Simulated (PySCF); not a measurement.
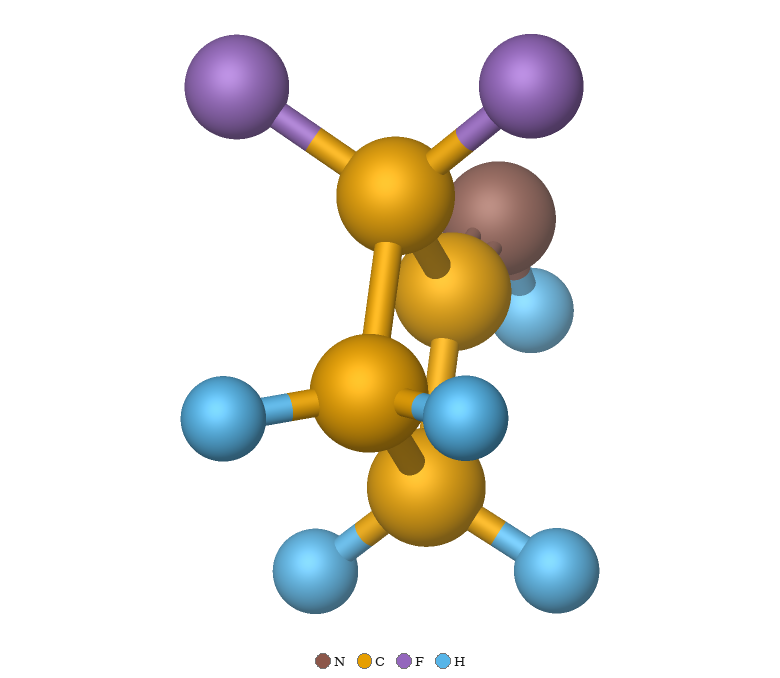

The picture shows a molecular structure as a ball-and-stick model.

Computed geometry: GFN2-xTB optimisation. No frequency run is at hand to confirm it as a minimum.

What does the picture show?

The molecule is C4H5F2N. Its SMILES string is `[H]/N=C1\CCC1(F)F`. Independent rings (smallest set): 1 of 4 members. Among its groups: imine, C–F bond. The point group is Cs. Coordination, clear cases only: 1 N bent.

The parts below concern this one geometry. Atoms keep their numbers from picture to picture.

### Geometry

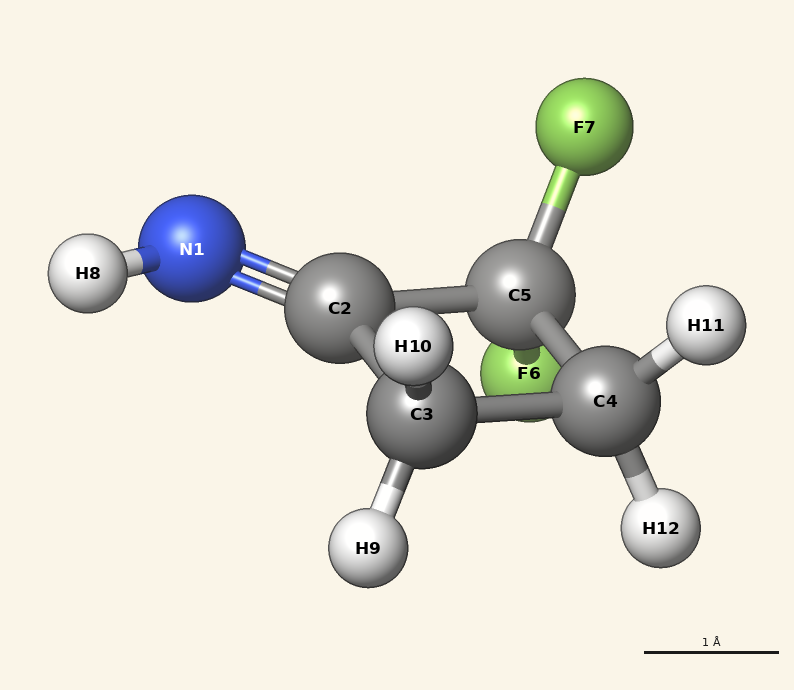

Atoms carry their numbers in the input. No frequency run is at hand to confirm it as a minimum.

What are the angles C2–N1–H8, N1–C2–C3, N1–C2–C5, C3–C2–C5, C2–C3–C4, C2–C3–H9, C4–C3–H9, C3–C4–C5, C3–C4–H11, C5–C4–H11, C2–C5–C4, C2–C5–F6, C4–C5–F6, F6–C5–F7?

| angle | degrees |
| --- | --- |
| C2–N1–H8 | 116.3 |
| N1–C2–C3 | 139.3 |
| N1–C2–C5 | 129.4 |
| C3–C2–C5 | 91.4 |
| C2–C3–C4 | 89.4 |
| C2–C3–H9 | 113.6 |
| C4–C3–H9 | 115.2 |
| C3–C4–C5 | 90.0 |
| C3–C4–H11 | 115.2 |
| C5–C4–H11 | 112.6 |
| C2–C5–C4 | 89.3 |
| C2–C5–F6 | 115.6 |
| C4–C5–F6 | 115.1 |
| F6–C5–F7 | 105.9 |

### Bond orders

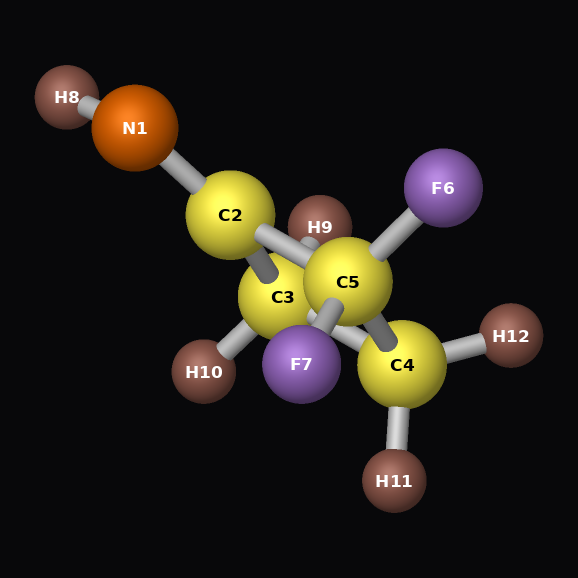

Every bond is drawn as one stick. No frequency run is at hand to confirm it as a minimum. Method: PBE0/pcSseg-1 (PySCF 2.14.0).

Which bond has the highest Mayer bond order?

N1–C2, 2.13, at a length of 1.243 Å.

List the Mayer bond orders of N1–C2, N1–H8, C2–C3, C2–C5, C3–C4, C3–H9, C4–C5, C4–H11, C5–F6 (one bond of each equivalent set).

```json
{"bond": "N1–C2", "Mayer order": "2.13", "length (Å)": "1.243"}
{"bond": "N1–H8", "Mayer order": "0.93", "length (Å)": "1.018"}
{"bond": "C2–C3", "Mayer order": "0.97", "length (Å)": "1.517"}
{"bond": "C2–C5", "Mayer order": "0.89", "length (Å)": "1.525"}
{"bond": "C3–C4", "Mayer order": "1.05", "length (Å)": "1.541"}
{"bond": "C3–H9", "Mayer order": "0.93", "length (Å)": "1.089"}
{"bond": "C4–C5", "Mayer order": "1.02", "length (Å)": "1.537"}
{"bond": "C4–H11", "Mayer order": "0.93", "length (Å)": "1.087"}
{"bond": "C5–F6", "Mayer order": "0.95", "length (Å)": "1.355"}
```

### Dipole moment

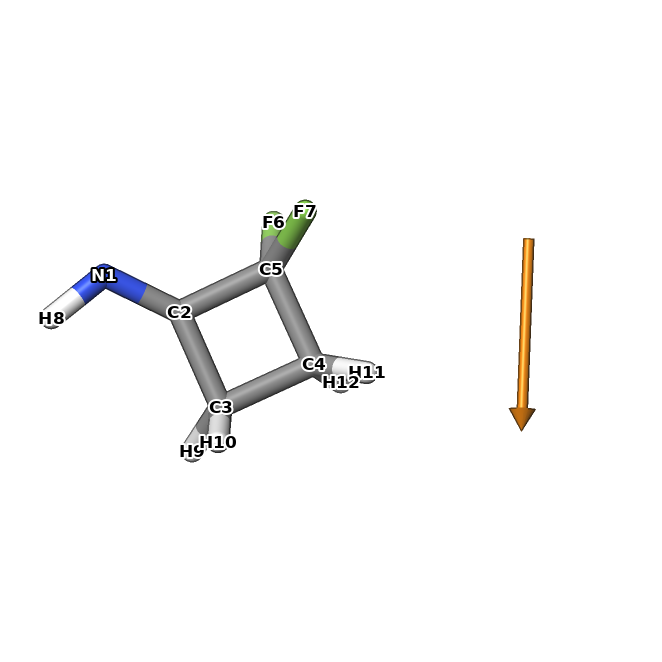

The arrow beside the molecule shows the direction of the dipole moment, from the negative to the positive end (its length means nothing). No frequency run is at hand to confirm it as a minimum. Level of theory: PBE0/pcSseg-1, gas phase (PySCF 2.14.0).

How large is the dipole moment?

4.12 D; it points from the side of F6, F7 to the side of H9, H10 (the outermost atoms at the two ends).

### Excitation

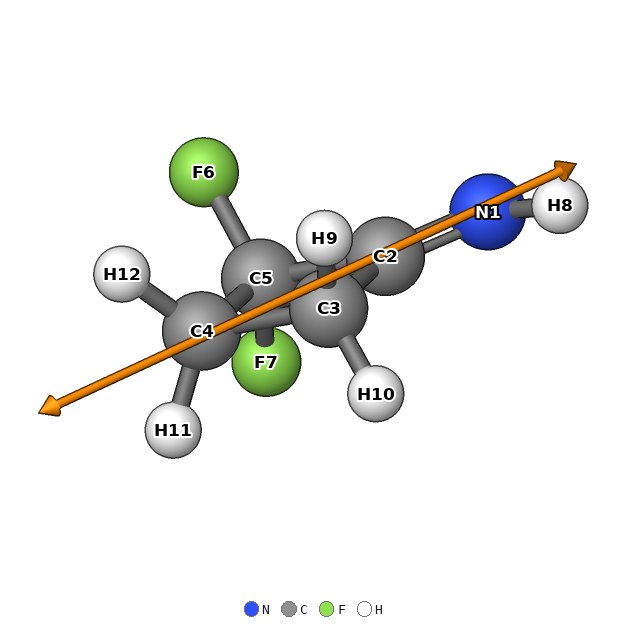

The double arrow shows the direction of the transition dipole to excited singlet state 4 (its length means nothing). No frequency run is at hand to confirm it as a minimum. Method: TDDFT PBE0/def2-SVPD, vertical, gas phase, core orbitals frozen in the response (PySCF 2.14.0).

How is the transition polarised?

Nearly parallel to the N1–C2 bond.

Give its energy, strength and character.

7.71 eV (161 nm), oscillator strength 0.083, mainly HOMO−1 → LUMO (weight 0.74); transition dipole 1.68 D.

### Quadrupole coupling

No frequency run is at hand to confirm it as a minimum. Electric field gradients from the ground-state density, PBE0/pcSseg-1 (PySCF 2.14.0), non-relativistic apart from any core potentials.

Give the largest field-gradient component, the quadrupole coupling constant and the asymmetry for 14N at N1 (Q = 20.44 mb), 2H at H8 (Q = 2.86 mb), 2H at H9 (Q = 2.86 mb).

```tsv
atom	V_zz (a.u.)	e²qQ/h (MHz)	η
N1	−1.033	−4.96	0.44
H8	0.388	0.261	0.05
H9	0.312	0.209	0.01
```

Wall-clock times with 12 atoms in the input: PBE0/pcSseg-1 NMR shielding, 18 s; TDDFT PBE0/def2-SVPD, 27 s. They ran on one thread of Arm Neoverse V1. This isn't a like-for-like benchmark. The hosts were shared with other jobs.
